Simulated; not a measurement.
# Random alloy of the tetragonal HfO2 with Si on Hf sites line, x = 0.1875 (96 atoms) under strain, part 3 of 3

How stiff is random alloy of the tetragonal HfO2 with Si on Hf sites line, x = 0.1875 (96 atoms), and how do its levels respond to strain?

Kohn-Sham DFT, RPBE, PAW (set soft_2), plane waves.

The cell: 26 Hf, 64 O and 6 Si. Only the Γ point is sampled. The levels lack spin–orbit coupling.

So far. Step 9 (Volume -10 %): The relaxation converged after 9 steps, 2.89 eV below its start, with a largest force component of 0.025 eV/Å. Step 9 (Volume -10 %): Volume -10 %: the energy stands 6.20 eV above that of the reference, at a pressure of 19.3 GPa.

## 10. Stretched by 1 % along x

The relaxed cell is strained along x alone, which gives the stiffness along x and its coupling to y and z.

input.yaml

```yaml
crystal:
  lattice:
    - [10.13684, 0.0626, -0.00298]
    - [0.06323, 10.28166, 0.08583]
    - [-0.0031, 0.08842, 10.75604]
  atoms:
    [... the 96 atom lines of step 4 ...]
kpoints:
  mp_grid: { grid: [1, 1, 1] }
hamiltonian:
  xc: rpbe
scf:
  occupations: { method: fixed }
output:
  forces: true
  eigenvalues: true
  stress: true
relax:
  f_tol: 0.05
  max_steps: 70
```

On the command line:

```bash
$ dft run input.yaml --threads 4 --pin off --max-ram 8192MiB --backend cpu --events-out ev --progress --plain --runs-dir out
```

Numbers of over 12 decimals in the logs are rounded to 6 here.

Log:

```text
[...]
Crystal: 96 atoms, lattice volume = 1120.913 Å³
Basis set: ecut = 420 eV, 21857 PW (Γ), exchange–correlation on 144×144×144 points (8 copies of the dense FFT grid, shifted against one another)
Bands: 651, of which v1, the nominal top of the filled ones, is band 542 counted from 1 (541 counted from 0)
Symmetry: 1 space group operations
[...]
k-points: 1
[...]
SCF iter   1: F=—  HF=-449488.832921 eV  |F-HF|=—  |Δ(HF+E_count)|=         —  Δρ=5.41e-3  dr2=3.40e-1  ethr=1.77e-3  ⟨swp⟩=5.0  Hψ=2135  notcnv=0  defer=103
[...]
SCF iter   7: F=-449488.808526 eV  HF=-449488.808523 eV  |F-HF|=3.22e-6  |Δ(HF+E_count)|=   8.02e-5  Δρ=4.19e-5  dr2=1.84e-5  ethr=4.60e-9  ⟨swp⟩=12.0  Hψ=2889  notcnv=0
SCF 1 converged in 7 iterations: F = -449488.808526 eV  dr2 = 1.84e-5
[...]
relax step   1: F+E_penalty+E_count = -449488.80852595 eV  Δ(F+E_penalty+E_count) = +0.000e0 eV  max|allowed force component| = 1.752e-1 eV/Å  Δτ_max = 0.0000 Å  (7 SCF iters, dr2 threshold 6.25e-5 eV, accepted)
[...]
relax step   2: F+E_penalty+E_count = -449488.82459062 eV  Δ(F+E_penalty+E_count) = -1.606e-2 eV  max|allowed force component| = 1.368e-1 eV/Å  Δτ_max = 0.0223 Å  (8 SCF iters, accepted)
[...]
relax step   3: F+E_penalty+E_count = -449488.83585673 eV  Δ(F+E_penalty+E_count) = -1.127e-2 eV  max|allowed force component| = 9.798e-2 eV/Å  Δτ_max = 0.0068 Å  (7 SCF iters, accepted)
relax step   4: F+E_penalty+E_count = -449488.84874097 eV  Δ(F+E_penalty+E_count) = -1.288e-2 eV  max|allowed force component| = 1.362e-1 eV/Å  Δτ_max = 0.0671 Å  (7 SCF iters, dr2 threshold 4.93e-6 eV, accepted)
relax step   5: F+E_penalty+E_count = -449488.85281745 eV  Δ(F+E_penalty+E_count) = -4.076e-3 eV  max|allowed force component| = 2.675e-2 eV/Å  Δτ_max = 0.0206 Å  (5 SCF iters, dr2 threshold 9.52e-6 eV, accepted)
[...]
relax step   6: F+E_penalty+E_count = -449488.85282029 eV  Δ(F+E_penalty+E_count) = -2.846e-6 eV  max|allowed force component| = 2.689e-2 eV/Å  Δτ_max = 0.0000 Å  (4 SCF iters, accepted)
SCF converged after 4 iterations
Free energy (F): -449488.852820 eV
[...]
Internal energy: -449488.852820 eV  (E = F + TS)
E sigma→0 (E₀):  -449488.852820 eV
Fermi energy:    12.312520 eV
[...]
--- Forces (eV/Å), atoms counted from 1 ---
  atom   1  Hf    -0.00602160     0.01086694     0.00062091
  atom   2  Hf     0.00981756    -0.00312067     0.00570983
  atom   3  O      0.00919220    -0.00765197    -0.00195872
  atom   4  O      0.00366994     0.00169940    -0.00321785
  atom   5  O      0.00395636    -0.00232788    -0.00825294
  atom   6  O     -0.00045965     0.00281765    -0.00023748
  atom   7  Si    -0.02688899     0.01044212    -0.00383313
  atom   8  Hf     0.00850009    -0.00137273    -0.00325637
  atom   9  O      0.00425676     0.00093241    -0.00021102
  atom  10  O     -0.00081894    -0.00608541     0.00074000
  atom  11  O     -0.00245387    -0.00053525    -0.00215974
  atom  12  O      0.00015024    -0.00101445     0.00177662
  atom  13  Hf     0.00297799    -0.01006119     0.00187843
  atom  14  Si    -0.01621813    -0.00243811     0.01413791
[...]
atom  95  O      0.00152929     0.00232896     0.00072502
  atom  96  O     -0.00665329    -0.00528730    -0.00698738
  max |Σ_I F_I| component: 1.46e-4 eV/Å
--- Stress (GPa, compression-positive) ---
       -2.618277       0.225997       0.040854
        0.225997      -0.947981       0.049072
        0.040854       0.049073      -0.431254
  P = ⅓ Tr σ = -1.3325 GPa (-13.325 kbar)
--- Band table (eV) ---
[...]
--- Relaxed structure (6 steps of the walk, 6 accepted, 0 SCFs on fresh bases) ---
  F+E_penalty+E_count = -449488.85282029 eV   max|allowed force component| = 2.689e-2 eV/Å
  atoms:
    - { symbol: Hf, position: [0.228076, 0.366307, 0.134273] }
    - { symbol: Hf, position: [0.244876, 0.103722, 0.380281] }
    - { symbol: O, position: [0.085964, 0.018933, 0.069396] }
    - { symbol: O, position: [0.136557, 0.950978, 0.304801] }
[...]
- { symbol: O, position: [0.628388, 0.793143, 0.708769] }
```

Elapsed: 2.6 min, on 4 threads of Arm Neoverse V2, shared host; peak memory 2 GiB; 9.9 min of CPU time.

The relaxation converged after 6 steps, 0.0443 eV below its start, with a largest force component of 0.027 eV/Å.

Stretched by 1 % along x: the energy stands 0.0965 eV above that of the reference, at a pressure of -1.33 GPa.

## 11. Compressed by 1 % along x

The relaxed cell is strained along x alone, which gives the stiffness along x and its coupling to y and z.

input.yaml, the sections that differ from step 10:

```yaml
crystal:
  lattice:
    - [9.93612, 0.0626, -0.00298]
    - [0.06197, 10.28166, 0.08583]
    - [-0.00304, 0.08842, 10.75604]
  atoms:
    [... the 96 atom lines of step 4 ...]
# kpoints, hamiltonian, scf, output, relax: as in step 10
```

Log:

```text
[...]
Crystal: 96 atoms, lattice volume = 1098.718 Å³
Basis set: ecut = 420 eV, 21477 PW (Γ), exchange–correlation on 144×144×144 points (8 copies of the dense FFT grid, shifted against one another)
Bands: 651, of which v1, the nominal top of the filled ones, is band 542 counted from 1 (541 counted from 0)
Symmetry: 1 space group operations
[...]
k-points: 1
[...]
SCF iter   1: F=—  HF=-449488.840359 eV  |F-HF|=—  |Δ(HF+E_count)|=         —  Δρ=5.40e-3  dr2=3.34e-1  ethr=1.77e-3  ⟨swp⟩=5.0  Hψ=2138  notcnv=0  defer=104
[...]
SCF iter   6: F=—  HF=-449488.816566 eV  |F-HF|=—  |Δ(HF+E_count)|=   2.30e-4  Δρ=5.61e-5  dr2=3.98e-5  ethr=3.51e-8  ⟨swp⟩=2.0  Hψ=1079  notcnv=0  defer=107
SCF iter   7: F=-449488.816638 eV  HF=-449488.816637 eV  |F-HF|=1.49e-6  |Δ(HF+E_count)|=   7.09e-5  Δρ=4.18e-5  dr2=1.76e-5  ethr=3.67e-9  ⟨swp⟩=12.0  Hψ=2848  notcnv=0
SCF 1 converged in 7 iterations: F = -449488.816638 eV  dr2 = 1.76e-5
[...]
relax step   1: F+E_penalty+E_count = -449488.81663833 eV  Δ(F+E_penalty+E_count) = +0.000e0 eV  max|allowed force component| = 1.896e-1 eV/Å  Δτ_max = 0.0000 Å  (7 SCF iters, dr2 threshold 6.25e-5 eV, accepted)
[...]
relax step   2: F+E_penalty+E_count = -449488.83343215 eV  Δ(F+E_penalty+E_count) = -1.679e-2 eV  max|allowed force component| = 1.539e-1 eV/Å  Δτ_max = 0.0211 Å  (8 SCF iters, accepted)
[...]
relax step   3: F+E_penalty+E_count = -449488.84349949 eV  Δ(F+E_penalty+E_count) = -1.007e-2 eV  max|allowed force component| = 1.063e-1 eV/Å  Δτ_max = 0.0063 Å  (7 SCF iters, accepted)
relax step   4: F+E_penalty+E_count = -449488.85352783 eV  Δ(F+E_penalty+E_count) = -1.003e-2 eV  max|allowed force component| = 4.855e-2 eV/Å  Δτ_max = 0.0342 Å  (7 SCF iters, dr2 threshold 5.40e-6 eV, accepted)
[...]
relax step   5: F+E_penalty+E_count = -449488.85352800 eV  Δ(F+E_penalty+E_count) = -1.629e-7 eV  max|allowed force component| = 4.851e-2 eV/Å  Δτ_max = 0.0000 Å  (3 SCF iters, accepted)
SCF converged after 3 iterations
Free energy (F): -449488.853528 eV
[...]
Internal energy: -449488.853528 eV  (E = F + TS)
E sigma→0 (E₀):  -449488.853528 eV
Fermi energy:    12.687339 eV
[...]
Σ components = -449488.853528   (vs F -449488.853528, Δ=0.00e0)
--- Forces (eV/Å), atoms counted from 1 ---
  atom   1  Hf    -0.00302554     0.00320908    -0.00175796
  atom   2  Hf    -0.00530809     0.01328681    -0.00738334
  atom   3  O      0.00013893    -0.01020057    -0.00024224
  atom   4  O      0.01792978    -0.00440195    -0.00392646
[...]
atom  96  O     -0.01268131    -0.00524921     0.00322232
  max |Σ_I F_I| component: 2.24e-4 eV/Å
--- Stress (GPa, compression-positive) ---
        3.033675      -0.213098      -0.006803
       -0.213098       1.112967      -0.046771
       -0.006802      -0.046771       0.724799
  P = ⅓ Tr σ = 1.6238 GPa (16.238 kbar)
--- Band table (eV) ---
[...]
--- Relaxed structure (5 steps of the walk, 5 accepted, 0 SCFs on fresh bases) ---
  F+E_penalty+E_count = -449488.85352800 eV   max|allowed force component| = 4.851e-2 eV/Å
  atoms:
    - { symbol: Hf, position: [0.230600, 0.367804, 0.134373] }
    - { symbol: Hf, position: [0.245396, 0.106940, 0.377501] }
    - { symbol: O, position: [0.089706, 0.019858, 0.066389] }
    - { symbol: O, position: [0.138225, 0.952283, 0.301135] }
[...]
- { symbol: O, position: [0.628808, 0.791651, 0.713529] }
```

The job ended after 2.1 min (4 threads; peak memory 2 GiB; 8.1 min of CPU time).

The relaxation converged after 5 steps, 0.0369 eV below its start, with a largest force component of 0.049 eV/Å.

Compressed by 1 % along x: the energy stands 0.0957 eV above that of the reference, at a pressure of 1.62 GPa.

## 12. Sheared by 2 % in xy

A shear of the relaxed cell gives the modulus that volume changes can't reach.

input.yaml, the sections that differ from step 11:

```yaml
crystal:
  lattice:
    - [10.03711, 0.16296, -0.00298]
    - [0.16542, 10.28229, 0.08583]
    - [-0.00219, 0.08839, 10.75604]
  atoms:
    [... the 96 atom lines of step 4 ...]
# kpoints, hamiltonian, scf, output, relax: as in step 11
```

Log:

```text
[...]
Crystal: 96 atoms, lattice volume = 1109.705 Å³
Basis set: ecut = 420 eV, 21701 PW (Γ), exchange–correlation on 144×144×144 points (8 copies of the dense FFT grid, shifted against one another)
Bands: 651, of which v1, the nominal top of the filled ones, is band 542 counted from 1 (541 counted from 0)
Symmetry: 1 space group operations
[...]
k-points: 1
[...]
SCF iter   1: F=—  HF=-449488.786638 eV  |F-HF|=—  |Δ(HF+E_count)|=         —  Δρ=5.41e-3  dr2=3.38e-1  ethr=1.77e-3  ⟨swp⟩=5.0  Hψ=2135  notcnv=0  defer=102
[...]
SCF iter   7: F=-449488.761639 eV  HF=-449488.761638 eV  |F-HF|=1.32e-6  |Δ(HF+E_count)|=   6.95e-5  Δρ=4.21e-5  dr2=1.79e-5  ethr=3.66e-9  ⟨swp⟩=12.0  Hψ=2853  notcnv=0
SCF 1 converged in 7 iterations: F = -449488.761639 eV  dr2 = 1.79e-5
[...]
relax step   1: F+E_penalty+E_count = -449488.76163893 eV  Δ(F+E_penalty+E_count) = +0.000e0 eV  max|allowed force component| = 5.495e-1 eV/Å  Δτ_max = 0.0000 Å  (7 SCF iters, dr2 threshold 6.25e-5 eV, accepted)
[...]
relax step   2: F+E_penalty+E_count = -449488.83286711 eV  Δ(F+E_penalty+E_count) = -7.123e-2 eV  max|allowed force component| = 2.209e-1 eV/Å  Δτ_max = 0.0227 Å  (6 SCF iters, dr2 threshold 1.89e-5 eV, accepted)
[...]
relax step   3: F+E_penalty+E_count = -449488.85137552 eV  Δ(F+E_penalty+E_count) = -1.851e-2 eV  max|allowed force component| = 1.554e-1 eV/Å  Δτ_max = 0.0086 Å  (5 SCF iters, dr2 threshold 3.05e-6 eV, accepted)
relax step   4: F+E_penalty+E_count = -449488.86937053 eV  Δ(F+E_penalty+E_count) = -1.800e-2 eV  max|allowed force component| = 5.142e-2 eV/Å  Δτ_max = 0.0442 Å  (7 SCF iters, dr2 threshold 3.90e-6 eV, accepted)
[...]
relax step   5: F+E_penalty+E_count = -449488.87182443 eV  Δ(F+E_penalty+E_count) = -2.454e-3 eV  max|allowed force component| = 1.975e-2 eV/Å  Δτ_max = 0.0090 Å  (7 SCF iters, accepted)
SCF converged after 7 iterations
Free energy (F): -449488.871824 eV
[...]
Internal energy: -449488.871824 eV  (E = F + TS)
E sigma→0 (E₀):  -449488.871824 eV
Fermi energy:    12.505922 eV
[...]
--- Forces (eV/Å), atoms counted from 1 ---
  atom   1  Hf     0.00187662     0.00059624    -0.00845884
  atom   2  Hf    -0.00515621    -0.00321343    -0.00038120
  atom   3  O      0.00400629    -0.00249148     0.00344732
  atom   4  O     -0.00219444     0.00063487     0.00427120
  atom   5  O     -0.00101172     0.00085745    -0.00058645
  atom   6  O      0.00347298     0.00054139     0.00284721
  atom   7  Si     0.00598653     0.00552055    -0.01974457
  atom   8  Hf     0.00736196    -0.00153108    -0.00193105
  atom   9  O      0.00038300     0.00033023    -0.00047174
  atom  10  O      0.00097992    -0.00097629     0.00067755
  atom  11  O      0.00132856    -0.00071730     0.00216075
  atom  12  O     -0.00211571    -0.00085736     0.00074098
  atom  13  Hf    -0.00508822    -0.01138531     0.00008445
  atom  14  Si    -0.01669193    -0.00032691     0.01266323
[...]
atom  95  O      0.00105533    -0.00201391    -0.00056634
  atom  96  O     -0.00376396    -0.00525266    -0.00203673
  max |Σ_I F_I| component: 1.19e-4 eV/Å
--- Stress (GPa, compression-positive) ---
        0.500731      -1.254010       0.004182
       -1.254011       0.116216       0.040852
        0.004183       0.040853       0.151222
  P = ⅓ Tr σ = 0.2561 GPa (2.561 kbar)
--- Band table (eV) ---
[...]
--- Relaxed structure (5 steps of the walk, 5 accepted, 0 SCFs on fresh bases) ---
  F+E_penalty+E_count = -449488.87182443 eV   max|allowed force component| = 1.975e-2 eV/Å
  atoms:
    - { symbol: Hf, position: [0.229948, 0.364396, 0.134068] }
    - { symbol: Hf, position: [0.242311, 0.104850, 0.379247] }
    - { symbol: O, position: [0.088171, 0.017554, 0.067977] }
    - { symbol: O, position: [0.137437, 0.950472, 0.304034] }
[...]
- { symbol: O, position: [0.630838, 0.792948, 0.710956] }
```

Elapsed: 2.2 min, on 4 threads; peak memory 2 GiB; 8.3 min of CPU time.

The relaxation converged after 5 steps, 0.110 eV below its start, with a largest force component of 0.020 eV/Å.

Sheared by 2 % in xy: the energy stands 0.0775 eV above that of the reference, at a pressure of 0.256 GPa.

## 13. Pressure against volume

Atoms are relaxed at each volume, in the scaled cell.

```
volume change (%)  volume (Å³/atom)  energy change (meV/atom)  pressure (GPa)  largest move on relaxing (Å)  bonds  gap (eV)
              -10            10.405                     64.61           19.33                          0.64    227                4.30
               -6            10.867                     22.35           11.02                          0.20    219                4.47
               -3            11.214                      5.08            4.99                          0.09    215                4.44
               +0            11.561                      0.00            0.00                             -    212                4.43
               +3            11.907                      3.57           -2.76                          0.26    207                4.48
               +6            12.254                      8.23           -3.57                          0.71    201                4.40
```

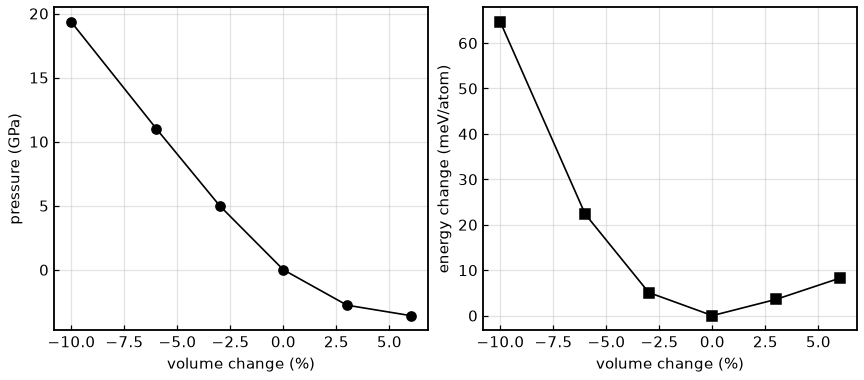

Pressure and energy against volume.

## 14. Uniaxial strain and shear

Stress (GPa, compression positive) less that of the relaxed cell, atoms relaxed:

```csv
strain,xx,yy,zz,xy,energy change (meV/atom)
stretched by 1 % along x,-2.617,-0.950,-0.438,0.228,1.00
compressed by 1 % along x,3.035,1.111,0.718,-0.211,1.00
sheared by 2 % in xy,0.502,0.115,0.145,-1.252,0.81
```

## 15. Outcome

The bulk modulus, from the slope of pressure against ln V over the three points nearest the relaxed volume, is 129 GPa; between neighbouring points the slope runs 191, 192, 164, 93 and 28 GPa from the smallest volume up, without a steady fall, so no pressure derivative is given. The count of bonds runs from 201 to 227 over the series, so at some points contacts cross the cutoffs. At -10 % and +6 % some atom moved by over 0.5 Å on relaxing, so those points may sit in another local minimum. The gap goes from 4.30 eV at the smallest volume to 4.40 eV at the largest, not monotonically (lowest 4.30, highest 4.48 eV), on the run's k-points. In the Cartesian axes of the cell, finite differences give C11 = 283, C12 = 103, C13 = 57.8 and C66 = 62.6 GPa (the shear of 2 % is the engineering strain, εxy = 0.01).

Caveats: Strains are finite and relaxations stop at the force tolerance of the input, which can leave moduli too stiff; they are those of a static cell at zero temperature. Volumes are changed with the cell's shape held, so in an anisotropic solid the modulus lies over the one under free hydrostatic load. The program notes that the SCF threshold of the relaxations is loose for the stress. The host structure and its lattice constant were typed by rule, without a check against the phase diagram.

The DFT runs together took 35 min of wall time.

[Logs are printed without paths, hosts, clocks, repeated set-up lines and the standing remarks that a program may print on its own settings, such as how far it seeks lower states.]

[Hosts, paths, dates, database ids (printed as entryN), source tags and the programs' standing remarks are cut or masked in the printed files.]
